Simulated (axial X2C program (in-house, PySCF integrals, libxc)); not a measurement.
## Relativistic diatomic calculation, with input and output: RfS⁻

- system: RfS⁻, single determinant with Ω = 1/2.
- method: PBE0, two-component X2C with atomic mean-field Coulomb and Gaunt terms, Rf dyall-acv3z, S dyall-av3z (cores contracted) (axial X2C program (in-house, PySCF integrals, libxc))

The input:
```
{"zs": [104, 16], "q": -1, "bas": ["dyall-acv3z", "dyall-av3z"], "levels": ["PBE0", "HF", "PBE50"], "cc": true, "r0": 2.34, "thr": -1.0, "nmax": 90, "npts": 10, "nst": 2, "ntry": 6}
```

The line is the task of a batch: nuclear charges, charge, bases, the levels to run, a first guess of the distance and further settings. This report covers PBE0 with spin-orbit coupling. The log is that of the reference distance 2.289 Å.

The run was one of a batch that the task file lists, launched with:
```bash
python <driver script> task.json out
```

Output:
```
two-component X2C + atomic mean field  PBE0
basis functions 293  fitting functions 1332  grid points 5081
iter        total energy     max residual
   1     -39028.217941550     8.85e+01
   2     -39031.066134623     8.25e+01
   3     -39033.457144717     7.17e+01
   4     -39035.061740181     5.99e+01
   5     -39037.125452586     3.97e+01
   6     -39037.861217675     6.87e+00
   7     -39038.460364420     7.43e+00
   8     -39038.660845964     6.57e+00
   9     -39038.746971933     6.28e+00
  10     -39038.808634618     3.65e+00
  11     -39038.845740126     1.47e+00
  12     -39038.872838202     1.20e+00
  13     -39038.881859105     9.97e-01
  14     -39038.887058819     7.76e-01
  15     -39038.890818133     4.61e-01
  16     -39038.891920645     2.33e-01
  17     -39038.892561404     1.37e-01
  18     -39038.892873654     1.30e-01
  19     -39038.893016744     7.05e-02
  20     -39038.893099536     5.44e-02
  21     -39038.893128760     2.00e-02
  22     -39038.893143225     2.06e-02
  23     -39038.893150802     1.34e-02
  24     -39038.893155061     1.63e-02
  25     -39038.893157954     6.76e-03
  26     -39038.893159644     5.37e-03
  27     -39038.893160544     4.49e-03
  28     -39038.893160963     4.46e-03
  29     -39038.893161269     3.18e-03
  30     -39038.893161563     2.26e-03
  31     -39038.893161678     1.74e-03
  32     -39038.893161728     5.51e-04
  33     -39038.893161753     1.11e-03
  34     -39038.893161771     5.59e-04
  35     -39038.893161779     7.11e-04
  36     -39038.893161786     7.61e-04
  37     -39038.893161790     3.96e-04
  38     -39038.893161791     1.51e-04
  39     -39038.893161793     8.84e-05
  40     -39038.893161793     1.22e-04
  41     -39038.893161793     6.06e-05
  42     -39038.893161794     1.00e-04
  43     -39038.893161794     4.77e-05
  44     -39038.893161794     3.30e-05
  45     -39038.893161794     3.03e-05
  46     -39038.893161794     1.51e-05
converged
one-electron -53482.33709536  Coulomb 14750.82116249  exact exchange -158.01031760  xc functional -486.44553679  nuclear repulsion 384.68802052  atomic mean-field constant -47.60939505
```

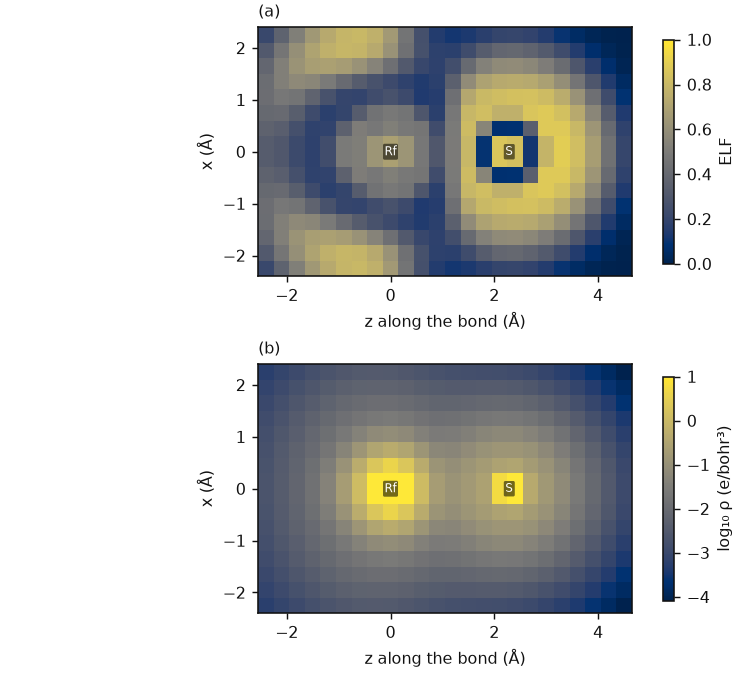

**Figure 1.** (a) electron localisation function; (b) electron density on a logarithmic scale, in a plane that holds the axis, at 2.29 Å, on points 0.3 Å apart (one half computed, the other mirrored); the structure near the nuclei is finer than these points.

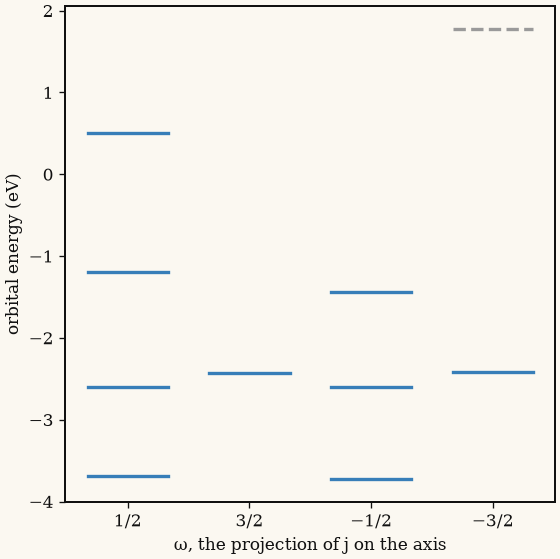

**Figure 2.** Orbital energies near the frontier at 2.29 Å, filled (solid) and empty (dashed). The highest filled spinor (1/2; 54 % Rf p, 39 % Rf d) lies at 0.51 eV, the lowest empty one (−3/2; 94 % Rf p, 5 % Rf d) at 1.78 eV. A filled level above zero is held only by the finite basis .

What the run reported:

| quantity | value |
| --- | --- |
| outcome | not converged in a step after the SCF shown |
| hardware | 1 thread of Arm Neoverse V1, 24 GiB of memory available, shared host |
| wall time | 17 s |
| peak memory | 0.78 GiB |

What went wrong:

The SCF whose log is shown converged, but a later step did not. The run therefore gave no full result.
